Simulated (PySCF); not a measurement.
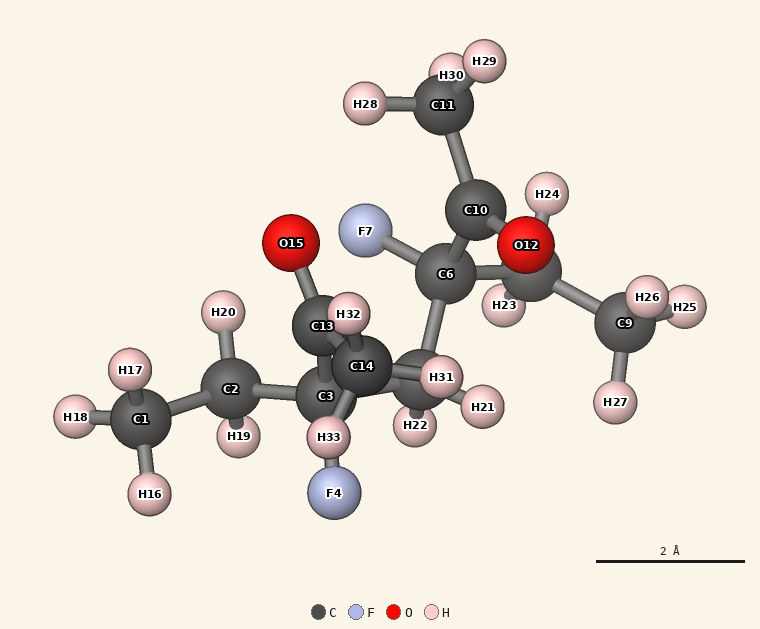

**Figure 1.** The structure as given in the input (ball-and-stick view, seen at a tilt; atoms are numbered from 1 in the order of the input).

# Single-point calculation, with input and output: C11H18F2O2

C11H18F2O2, SMILES CC[C@@](F)(C[C@](F)(CC)C(C)=O)C(C)=O, computed with PBE0/def2-SVP single-point energy, gas phase (PySCF 2.14.0).

The geometry comes from this level: GFN2-xTB.

## The input
```
{"job": {"xc": "PBE0", "basis": "def2-SVP", "kind": "sp"}, "charge": 0, "multiplicity": 1}
C      3.144787    -1.885855    -0.585928
C      1.755267    -1.435880    -1.025117
C      1.394471    -0.063933    -0.449889
F      2.382593     0.841152    -0.845556
C      0.087673     0.519275    -1.023288
C     -1.226206    -0.071066    -0.512830
F     -1.218923    -1.452934    -0.658306
C     -2.423036     0.432210    -1.349487
C     -2.553525     1.947198    -1.418533
C     -1.493873     0.283596     0.954044
C     -2.160146    -0.777923     1.764542
O     -1.212195     1.381632     1.368693
C      1.356147    -0.108601     1.083707
C      1.956323     1.064421     1.788792
O      0.842788    -1.040352     1.651863
H      3.894274    -1.155670    -0.883027
H      3.184599    -2.008205     0.494124
H      3.387331    -2.838568    -1.049139
H      1.715458    -1.376702    -2.114631
H      1.009141    -2.151894    -0.684257
H      0.077377     1.582089    -0.773027
H      0.130486     0.416535    -2.110331
H     -2.311237     0.017847    -2.354269
H     -3.330012     0.003748    -0.916260
H     -3.505447     2.209060    -1.873609
H     -2.517045     2.384898    -0.424116
H     -1.760518     2.384508    -2.018949
H     -1.399330    -1.518881     2.011620
H     -2.560251    -0.355077     2.681498
H     -2.935843    -1.279421     1.191994
H      1.338162     1.938215     1.585034
H      1.977366     0.881261     2.859294
H      2.956405     1.265139     1.412550
```

The first line tells a small driver script what to run in PySCF; the rest is the geometry in Å.

Command:
```bash
OMP_NUM_THREADS=1 python <driver script> task.json out
```

## The program's output
```
coarse grid: 27456 points
cycle   1  E = -778.2759291167  dE =  1.917e+00  |g| = 1.257e+00  |ddm| = 5.930e+00
cycle   2  E = -777.4868020731  dE =  7.891e-01  |g| = 2.397e+00  |ddm| = 3.957e+00
cycle   3  E = -778.5735077389  dE = -1.087e+00  |g| = 2.640e-01  |ddm| = 2.918e+00
cycle   4  E = -778.5878995899  dE = -1.439e-02  |g| = 9.050e-02  |ddm| = 3.537e-01
cycle   5  E = -778.5893015661  dE = -1.402e-03  |g| = 2.801e-02  |ddm| = 1.054e-01
cycle   6  E = -778.5894589921  dE = -1.574e-04  |g| = 6.402e-03  |ddm| = 4.022e-02
cycle   7  E = -778.5894667224  dE = -7.730e-06  |g| = 1.537e-03  |ddm| = 8.288e-03
final grid: 265608 points
cycle   8  E = -778.7147502130  dE = -9.159e-05  |g| = 1.709e-02  |ddm| = 7.989e-02
cycle   9  E = -778.7146314204  dE =  1.188e-04  |g| = 3.007e-02  |ddm| = 4.484e-02
cycle  10  E = -778.7148119269  dE = -1.805e-04  |g| = 3.536e-03  |ddm| = 3.028e-02
cycle  11  E = -778.7148146107  dE = -2.684e-06  |g| = 4.254e-04  |ddm| = 3.572e-03
cycle  12  E = -778.7148146350  dE = -2.436e-08  |g| = 2.341e-04  |ddm| = 7.979e-04
cycle  13  E = -778.7148146441  dE = -9.056e-09  |g| = 5.131e-05  |ddm| = 2.603e-04
cycle  14  E = -778.7148146445  dE = -3.954e-10  |g| = 2.897e-05  |ddm| = 8.237e-05
```

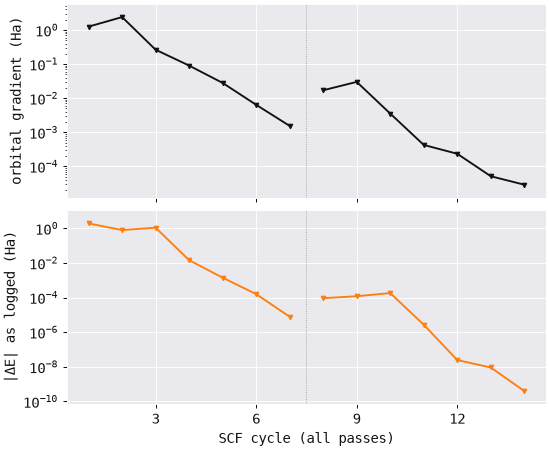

**Figure 2.** Convergence of the self-consistent field: orbital gradient and size of the energy change against the SCF cycle. The dotted line marks the change from a coarse to the final integration grid. The first 7 cycles use a coarse grid, the final grid takes over at cycle 8, and the field converges after 14 cycles in all.

```
converged SCF energy = -778.7148146445
```

## Results in brief

```tsv
quantity	value
outcome	converged
total energy	−778.714815 hartree
HOMO	−7.26 eV
LUMO	−0.68 eV
dipole moment	1.76 D
hardware	1 CPU thread, shared host
wall time	57 s
peak memory	1.4 GiB
```

Hardware used: one thread of Intel Xeon Platinum 8375C. The machine was shared with other jobs.
